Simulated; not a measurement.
## U and J of Cu in CuF2 in the rutile structure from cRPA

Aim: the screened on-site interactions of Cu in CuF2 in the rutile structure, for one or more choices of the target bands.

Main program and level: unnamed code; LDA, without spin polarisation; plane waves, no spin–orbit coupling.

In doubt: warnings of the run leave room for a lower electronic state (in some of the runs), so energies may not be the lowest and differences between runs may mislead.

## (1) Starting point

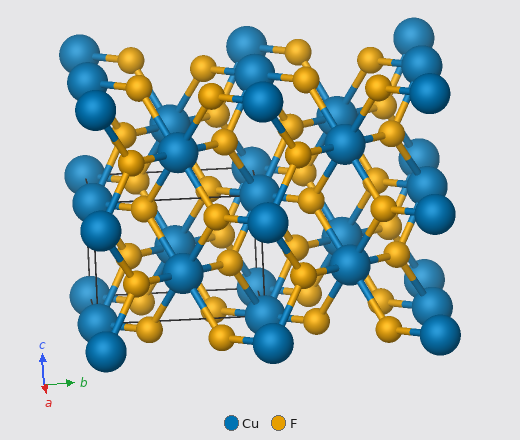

Start, viewed slightly off an axis; copper blue, fluorine orange. 2×2×2 cells are drawn. Some periodic images of atoms are drawn too.

This cell was built for the study (rutile prototype, lattice guessed from radii), not taken from an experiment; the compound need not form in this structure.

The cell was relaxed beforehand under PBE with U = 3.9 eV on Cu d, ortho-atomic projectors, from parallel moments.

## (2) Finding isolated groups of bands

Constrained RPA removes the screening that the model will treat itself, so the target bands must be set apart from the rest. This run gives the bands on the mesh of the screening.

The input, input.yaml:

```yaml
crystal:
  lattice:
    - [4.590933609, 0.0, 0.0]
    - [0.0, 4.590933609, 0.0]
    - [0.0, 0.0, 3.360763375]
  atoms:
    - { symbol: Cu, position: [0.0, 0.0, 0.0] }
    - { symbol: Cu, position: [0.5, 0.5, 0.5] }
    - { symbol: F, position: [0.292890889, 0.292890889, 0.0] }
    - { symbol: F, position: [0.707109111, 0.707109111, 0.0] }
    - { symbol: F, position: [0.792890889, 0.207109111, 0.5] }
    - { symbol: F, position: [0.207109111, 0.792890889, 0.5] }
kpoints:
  mp_grid: { grid: [4, 4, 6] }
hamiltonian:
  xc: lda
scf:
  occupations: { method: fermi_dirac, width: 0.1 }
  n_extra_bands: 24
output:
  eigenvalues: true
  hubbard:
    sites: [{ species: Cu, l: d }, { species: F, l: p }]
    band_weights: true
  write_density: true
  write_potential: true
  elf: true
  volumetric_format: npy
magnetization:
  spin_polarized: false
```

On the command line:

```console
> dft run input.yaml --threads 4 --pin off --max-ram 8192MiB --backend cpu --events-out ev --progress --plain --runs-dir out
```

Numbers of over 12 decimals in the logs are rounded to 6 here.

Log:

```text
scf.n_extra_bands = 24 over 33 filled bands (N_el = 66.0): the run solves 57 bands
Engine: dft, aarch64-unknown-linux-gnu
Pseudopotentials: kind: paw
Pseudopotential: Cu, paw, valence charge 19, recommended cutoff 420 eV (normal), Cu.paw
Pseudopotential: F, paw, valence charge 7, recommended cutoff 420 eV (normal), F.paw
Functional definition: SPW92
  exchange = slater_x
  correlation = pw_c
Crystal: 6 atoms, lattice volume = 70.834 Å³
Basis set: ecut = 420 eV, 1387 PW (Γ)
Bands: 57, of which v1, the nominal top of the filled ones, is band 33 counted from 1 (32 counted from 0)
Symmetry: 16 space group operations
Space group: P42/mnm (ITA 136), of the structure as read, at distance tolerance 4.1e-5 Å
k-points: 24 of 96
Non-local potential: Cu, projectors of the file, l = 0: 3, l = 1: 2, l = 2: 3, l = 3: 1
Non-local potential: F, projectors of the file, l = 0: 2, l = 1: 2, l = 2: 1
PAW form: soft (Blöchl's): semilocal exchange-correlation on the pseudo side does not see the compensation charge
PAW frozen core: Cu, regenerated for the run's functional, and the local potential with it (the file was generated under x = pbe(κ = 0.804, μ = 0.219515), c = pbe(β = 0.066725))
PAW frozen core: F, regenerated for the run's functional, and the local potential with it (the file was generated under x = pbe(κ = 0.804, μ = 0.219515), c = pbe(β = 0.066725))
PAW one-centre angular grid: Cu, 590 points (default); XC on 64 Gauss nodes
PAW one-centre angular grid: F, 110 points (default); XC on 64 Gauss nodes
Initial density: superposition of atomic densities (neutral atoms: chi_scale 0, normalization atom), corrected by the library's trained network
Initial wavefunctions: pseudopotential atomic-orbital guess
Functional: x = slater, c = lda
SCF iter   1: F=—  HF=-16283.754999 eV  |F-HF|=—  |Δ(HF+E_count)|=         —  Δρ=2.47e-2  dr2=2.74e-1  ethr=1.77e-3  ⟨swp⟩=5.0  Hψ=5331  notcnv=0  defer=253
preconditioner: auto → LDOS  [metal: Δε(μ)=0.019 eV  Ē_g=22.831 eV  σ=0.100 eV  W_gap=0.05  n_scr=26 (ndim 8)  ℏωp=31.2 eV  f_vac=0.176  D(μ)=5.47/eV (n_scr^D=62)  β→1.0]
SCF iter   2: F=—  HF=-16283.819180 eV  |F-HF|=—  |Δ(HF+E_count)|=   6.42e-2  Δρ=3.23e-2  dr2=3.52e-1  ethr=4.15e-4  ⟨swp⟩=2.0  Hψ=2533  notcnv=0  defer=419
SCF iter   3: F=—  HF=-16283.675464 eV  |F-HF|=—  |Δ(HF+E_count)|=   1.44e-1  Δρ=7.48e-3  dr2=1.93e-2  ethr=4.15e-4  ⟨swp⟩=2.0  Hψ=1610  notcnv=0  defer=419
SCF iter   4: F=—  HF=-16283.669138 eV  |F-HF|=—  |Δ(HF+E_count)|=   6.33e-3  Δρ=2.56e-3  dr2=3.39e-3  ethr=2.92e-5  ⟨swp⟩=2.0  Hψ=1476  notcnv=0  defer=418
SCF iter   5: F=—  HF=-16283.668738 eV  |F-HF|=—  |Δ(HF+E_count)|=   4.00e-4  Δρ=1.76e-3  dr2=1.54e-3  ethr=5.14e-6  ⟨swp⟩=1.0  Hψ=969  notcnv=0  defer=418
SCF iter   6: F=—  HF=-16283.668459 eV  |F-HF|=—  |Δ(HF+E_count)|=   2.79e-4  Δρ=6.20e-4  dr2=1.24e-4  ethr=2.33e-6  ⟨swp⟩=1.8  Hψ=1224  notcnv=0  defer=418
SCF iter   7: F=—  HF=-16283.668412 eV  |F-HF|=—  |Δ(HF+E_count)|=   4.73e-5  Δρ=9.74e-5  dr2=2.77e-6  ethr=1.87e-7  ⟨swp⟩=1.5  Hψ=1396  notcnv=0  defer=418
SCF iter   8: F=—  HF=-16283.668412 eV  |F-HF|=—  |Δ(HF+E_count)|=   2.64e-7  Δρ=1.82e-5  dr2=7.74e-8  ethr=1.52e-10  ⟨swp⟩=10.0  Hψ=7315  notcnv=0
SCF iter   9: F=-16283.668412 eV  HF=-16283.668412 eV  |F-HF|=7.02e-10  |Δ(HF+E_count)|=   8.10e-8  Δρ=1.67e-6  dr2=8.32e-10  ethr=1.17e-10  ⟨swp⟩=1.0  Hψ=2966  notcnv=0
SCF 1 converged in 9 iterations: F = -16283.668412 eV  dr2 = 8.32e-10
[...]
SCF converged after 9 iterations
Free energy (F): -16283.668412 eV
Harris-Foulkes:  -16283.668412 eV  (|F-HF|=7.02e-10)
Internal energy: -16283.488383 eV  (E = F + TS)
E sigma→0 (E₀):  -16283.578398 eV
Entropy (-TS):   -0.180029 eV (-30.005 meV/atom)
Fermi energy:    5.234861 eV
--- Per-component energies (eV) ---
  E_band       = -1222.936289
  E_kinetic    = 1403.950138
  E_local      = -12650.735180  (includes V_loc(G=0)·N_el)
  E_nonlocal   = 1097.703976
  E_hartree    = 5360.386027
  E_xc         = -481.788594
  E_vxc        = -623.971565  (∫ρ·V_xc dr)
  E_paw        = -3935.784750  (= ΣΔE_a)
  E_vpaw       = -1170.666766  (= ΣTr[D̂ρ^β])
  E_aug_tail   = 0.008179  (compensation charges beyond the density's cutoff)
  E_ewald      = -7078.580507
  E_core_change = 1.352327  (= ΣΔE_core)
  E_smearing   = -0.180029  (= −TS)
  E_closure    = -0.000000  (closes the sum)
  Σ components = -16283.668412   (vs F -16283.668412, Δ=0.00e0)
--- Band table (eV; the first three rows and the last of 24) ---
  k-point 0: bands = [... 29 lower, 4.0881, 4.5219, 5.2046, 5.2046, 5.7801, 8.2050, 13.7913, 13.7913, ... 20 higher]
  k-point 1: bands = [... 29 lower, 4.2507, 4.4776, 5.0170, 5.0170, 5.6651, 8.8860, 14.3083, 14.3977, ... 20 higher]
  k-point 2: bands = [... 29 lower, 4.3545, 4.5395, 4.6814, 4.6814, 5.2614, 10.5226, 13.8715, 15.7344, ... 20 higher]
  k-point 23: bands = [... 29 lower, 4.1014, 4.4870, 4.4870, 5.1294, 5.1294, 12.8475, 12.8475, 15.8075, ... 20 higher]
--- Occupation matrices: 6 shells (Löwdin-built; ε = 2.00e-2, provisional) ---
  Cu0 d_3D: site group D2h (mmm)
  Cu0 d_3D -      Tr n = 4.6551  λ = 0.763 0.919 0.986 0.990 0.996  [xy 0.68 Ag(1.00) | xz 0.50 B3g(1.00) | 3× x2-y2 0.33 Ag(0.33)]
  Cu1 d_3D: site group D2h (mmm)
  Cu1 d_3D -      Tr n = 4.6551  λ = 0.763 0.919 0.986 0.990 0.996  [xy 0.68 Ag(1.00) | xz 0.50 B3g(1.00) | 3× x2-y2 0.33 Ag(0.33)]
  F2 p_2P: site group C2v (mm2)
  F2 p_2P -      Tr n = 2.8143  λ = 0.886 0.937 0.991  [x 0.50 A1(1.00) | z 1.00 B1(1.00) | x 0.50 B2(1.00)]
  F3 p_2P: site group C2v (mm2)
  F3 p_2P -      Tr n = 2.8143  λ = 0.886 0.937 0.991  [x 0.50 A1(1.00) | z 1.00 B1(1.00) | x 0.50 B2(1.00)]
  F4 p_2P: site group C2v (mm2)
  F4 p_2P -      Tr n = 2.8143  λ = 0.886 0.937 0.991  [x 0.50 A1(1.00) | z 1.00 B1(1.00) | x 0.50 B2(1.00)]
  F5 p_2P: site group C2v (mm2)
  F5 p_2P -      Tr n = 2.8143  λ = 0.886 0.937 0.991  [x 0.50 A1(1.00) | z 1.00 B1(1.00) | x 0.50 B2(1.00)]
  Tr n, λ and their labels are of the run-group-symmetrised matrices; stabiliser: 32 of 32 elements of G0×{1,Θ} (closed), max defect 3.6e-15 at τ = 4.2e-3
```

The job ended after 1.6 s (4 threads of Arm Neoverse V2, shared host; peak memory 0.41 GiB; 5.4 s of CPU time).

Groups of bands that stay apart from their neighbours at every point of the mesh, lie near the Fermi energy and have the count of the wanted orbitals are tried as targets.

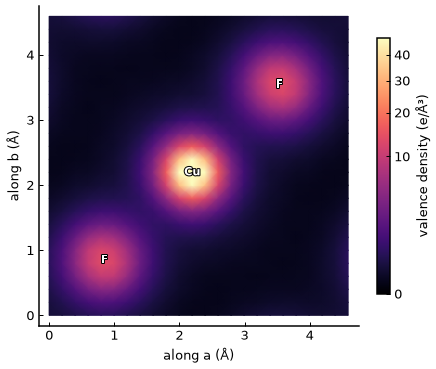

Valence density in the ab plane at fractional z = 0.000, with atoms of Cu and F within 0.2 Å of it. It is the smooth field of the valence electrons, not physical close to the nuclei. The map starts off the cell's origin, so that atoms lie inside it. The colour scale is stretched toward low values.

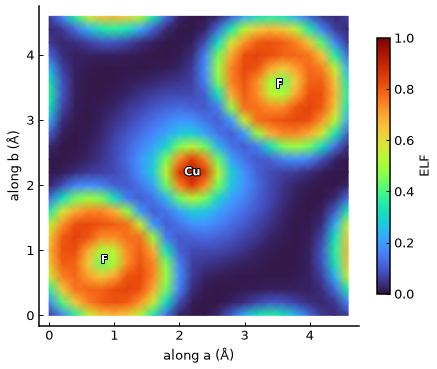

ELF in the ab plane at fractional z = 0.000, with atoms of Cu and F within 0.2 Å of it. It is the smooth field of the valence electrons, not physical close to the nuclei. The map starts off the cell's origin, so that atoms lie inside it.

## (3) Target: d shell, bands v9 to c1 (loose bound)

The whole shell is the model, so no transition inside it screens. The screening is solved for all empty bands at once, to a loose bound.

Changes to input.yaml since step 2:

```diff
@@ -21,9 +21,7 @@
   eigenvalues: true
-  hubbard:
-    sites: [{ species: Cu, l: d }, { species: F, l: p }]
-    band_weights: true
-  write_density: true
-  write_potential: true
-  elf: true
-  volumetric_format: npy
+  crpa:
+    kmesh: [4, 4, 6]
+    target_bands: [v9, c1]
+    projections: [{ species: Cu, l: d }]
+    accuracy: low
 magnetization:
```

Log:

```text
[...]
Crystal: 6 atoms, lattice volume = 70.834 Å³
Basis set: ecut = 420 eV, 1387 PW (Γ)
Bands: 57, of which v1, the nominal top of the filled ones, is band 33 counted from 1 (32 counted from 0)
Symmetry: 16 space group operations
[...]
k-points: 24 of 96
[...]
SCF iter   1: F=—  HF=-16283.754995 eV  |F-HF|=—  |Δ(HF+E_count)|=         —  Δρ=2.47e-2  dr2=2.74e-1  ethr=1.77e-3  ⟨swp⟩=5.0  Hψ=5331  notcnv=0  defer=253
[...]
SCF iter   8: F=-16283.668412 eV  HF=-16283.668412 eV  |F-HF|=6.40e-8  |Δ(HF+E_count)|=   1.22e-6  Δρ=1.82e-5  dr2=7.74e-8  ethr=1.52e-10  ⟨swp⟩=9.9  Hψ=7271  notcnv=0
SCF 1 converged in 8 iterations: F = -16283.668412 eV  dr2 = 7.74e-8
[...]
NSCF: frozen V_eff on 24 k-points
[...]
cRPA screening: q 1/96
cRPA screening: q 2/96
cRPA screening: q 4/96 (q-point 3)
cRPA screening: q 6/96 (q-point 4)
cRPA screening: q 7/96
cRPA screening: q 11/96 (q-point 8)
cRPA screening: q 15/96 (q-point 9)
cRPA screening: q 19/96 (q-point 10)
cRPA screening: q 23/96 (q-point 11)
cRPA screening: q 27/96 (q-point 12)
cRPA screening: q 31/96 (q-point 13)
[...]
cRPA screening: q 91/96 (q-point 61)
cRPA screening: q 92/96 (q-point 62)
cRPA screening: q 94/96 (q-point 63)
cRPA screening: q 96/96 (q-point 64)
SCF converged after 8 iterations
Free energy (F): -16283.668412 eV
[...]
Internal energy: -16283.488385 eV  (E = F + TS)
E sigma→0 (E₀):  -16283.578398 eV
Entropy (-TS):   -0.180028 eV (-30.005 meV/atom)
Fermi energy:    5.234777 eV
[...]
--- Band table (eV; the first three rows and the last of 24) ---
  k-point 0: bands = [... 29 lower, 4.0879, 4.5218, 5.2045, 5.2045, 5.7800, 8.2050, 13.7912, 13.7912, ... 20 higher]
  k-point 1: bands = [... 29 lower, 4.2506, 4.4775, 5.0170, 5.0170, 5.6650, 8.8860, 14.3083, 14.3977, ... 20 higher]
  k-point 2: bands = [... 29 lower, 4.3544, 4.5394, 4.6813, 4.6813, 5.2613, 10.5226, 13.8715, 15.7344, ... 20 higher]
  k-point 23: bands = [... 29 lower, 4.1013, 4.4869, 4.4869, 5.1293, 5.1293, 12.8475, 12.8475, 15.8075, ... 20 higher]
--- cRPA (band scheme, projected local orbitals): target bands 25..34 (1-based), 10 Wannier function(s), 4×4×6 mesh, 68 bands' worth read of 73 solved, ecut_chi 136.0 eV, v(q+G=0) probe_charge, pair densities all_electron ---
  χ-basis size per q: N_G = 236..272
  window electrons = 18.0000, filled by tetrahedron_uncorrected; constrained ε̄⁻¹(q = 0, 0) head = 0.374953; min gauge Gram eig = 0.5910
  Kanamori averages over each shell's own Wannier functions (sites counted from 0, functions from 1):
  Each shell's averages of U are screened by what lies outside the whole window alone: parameters of one model of all the shells.
    Site 0, 3D, 5 of 5 d orbitals (Wannier functions 1, 2, 3, 4, 5; wannier90's mr 1, 2, 3, 4, 5):
      screened: U = 7.8564 eV, U' = 6.5718 eV, J = 0.6390 eV
      screened, to within: U = 3.1e-1 eV, U' = 3.1e-1 eV, J = 1.5e-2 eV
      bare: V = 22.9900 eV, V' = 21.4209 eV, J = 0.7850 eV
[...]
screened: U = 7.8564 eV, U' = 6.5718 eV, J = 0.6390 eV
      screened, to within: U = 3.1e-1 eV, U' = 3.1e-1 eV, J = 1.5e-2 eV
      bare: V = 22.9900 eV, V' = 21.4209 eV, J = 0.7850 eV
  Hermiticity witness max|P − P†| over intra, direct and exchange elements: 1.24e-14 eV (screened), 6.94e-18 eV (bare)
  Reality witness max|Im| over intra, direct and exchange elements: 2.69e-8 eV (screened), 2.88e-13 eV (bare)
```

Elapsed: 8.4 min, on 4 threads; peak memory 0.76 GiB.

On average 82 % of these bands' weight lies on the d shell and 16 % on ligand p.

crpa.toml:

```text
format = "dft-crpa/5"
scheme = "band"
gauge = "projected_orbitals"
pair_densities = "all_electron"
channels = "unpolarised"
target_bands = [25, 34] # 1-based inclusive; [v9, c1]
n_wann = 10
kmesh = [4, 4, 6]
coulomb_singularity = "probe_charge" # how the value at q + G = 0 is made
n_bands = 68 # of the sum over states
n_bands_solved = 73 # n_bands and the guard bands above it
multiplets_cut = [] # where n_bands ends inside a multiplet, whose members the sum reads at an even weight
ecut_chi_ev = 136.0 # of the sum over states
n_g_chi_min = 236 # of the sum over states
n_g_chi_max = 272 # of the sum over states
occupation_method = "tetrahedron_uncorrected" # the fill of the pass's bands
window_electrons = 17.999999999999993
eps_inv_head = 0.3749531798169045 # over all bands where the run has bounds, under no bound itself
head_ev = 0.8081294697257401 # what the value at q + G = 0 adds to the screened u_ev, u_prime_ev and u_bar_ev
gauge_min_gram_eig = 0.5909973780886355
accuracy = "low"
bounded_pairs = "on_site"
relative_bound_asked = 0.05 # of a bounded pair's interaction with itself less a negative term about q + G = 0
relative_bound = 0.045417245359280295 # the widest that a transfer ended at; inf where a lower bound tells none
atom_cut_share = 0.012864746242136465 # the most of relative_bound that the cut of the atoms' weakest response takes off q + G = 0
n_iterations_per_q = [2, 1, 1, 1, 1, 1, 1, 1, 1, 1, 1, 1, 1, 1, 1, 1, 1, 1, 1, 1, 1, 1, 1, 1, 1, 1, 1, 1, 1, 1, 1, 1, 1, 1, 1, 1, 1, 1, 1, 1, 1, 1, 1, 1, 1, 1, 1, 1, 1, 1, 1, 1, 1, 1, 1, 1, 1, 1, 1, 1, 1, 1, 1, 1, 1, 1, 1, 1, 1, 1, 1, 1, 1, 1, 1, 1, 1, 1, 1, 1, 1, 1, 1, 1, 1, 1, 1, 1, 1, 1, 1, 1, 1, 1, 1, 1] # Sternheimer iterations of each transfer, or of the one that it is turned from
solved_q = [0, 1, 2, 3, 6, 7, 8, 9, 10, 11, 12, 13, 14, 15, 30, 31, 32, 33, 34, 35, 36, 37, 38, 39, 40, 41, 42, 43, 44, 45, 60, 61, 62, 63] # counted from 0 in that order: the transfers that were solved themselves
n_responses = 1708 # of points of the mesh and spins, over the transfers in solved_q
omitted_band_gap_ev = 33.75927381861911 # the levels above the bands read over the highest of their spin channel that holds electrons, at the least
largest_band_residual_ev = 5.283336422157042e-6
dielectric_floor = 0.9794176985123252 # under the dielectric matrices' eigenvalues off q + G = 0

[[shells]]
site = 0 # counted from 0, as a deck's `site` is
l = "d"
label = "3D" # of the pseudo-atomic shell
wannier_functions = [1, 2, 3, 4, 5] # counted from 1, as the tensor files' indices are
mr = [1, 2, 3, 4, 5] # each function's real harmonic by wannier90's number, 1 to 2l+1, in the order of wannier_functions

[shells.screened]
u_ev = 7.856407242349851
u_prime_ev = 6.571810945433256
j_ev = 0.639022960455443

[shells.screened_half_width]
u_ev = 0.3095552296564893
u_prime_ev = 0.30921554105701005
j_ev = 0.014738159227434341

[shells.bare]
v_ev = 22.990024886906326
v_prime_ev = 21.420875920262013
j_ev = 0.7849867031126136

[[shells]]
site = 1 # counted from 0, as a deck's `site` is
l = "d"
label = "3D" # of the pseudo-atomic shell
wannier_functions = [6, 7, 8, 9, 10] # counted from 1, as the tensor files' indices are
mr = [1, 2, 3, 4, 5] # each function's real harmonic by wannier90's number, 1 to 2l+1, in the order of wannier_functions

[shells.screened]
u_ev = 7.8564075421843995
u_prime_ev = 6.5718112488306675
j_ev = 0.6390229736275448

[shells.screened_half_width]
u_ev = 0.3095522262974174
u_prime_ev = 0.30921261623926016
j_ev = 0.014738208556427929

[shells.bare]
v_ev = 22.990024886674973
v_prime_ev = 21.420875920054783
j_ev = 0.7849867031025531
```

```csv
shell,U (eV),U′ (eV),J (eV),bare U (eV),bare J (eV)
Cu1 d,7.86,6.57,0.64,22.99,0.78
Cu2 d,7.86,6.57,0.64,22.99,0.78
```

(Continued in part 2 of 2.)

[Logs and program files are shortened in this print: banners, set-up blocks, solver, clock and traceback lines can be left out without a mark of their own.]

[Logs are printed without paths, hosts, clocks, repeated set-up lines and the standing remarks that a program may print on its own settings, such as how far it seeks lower states.]

[Hosts, paths, dates, database ids (printed as entryN), source tags and the programs' standing remarks are cut or masked in the printed files.]

[Where a cell is said to come from a database of computed structures, the database is the Materials Project.]
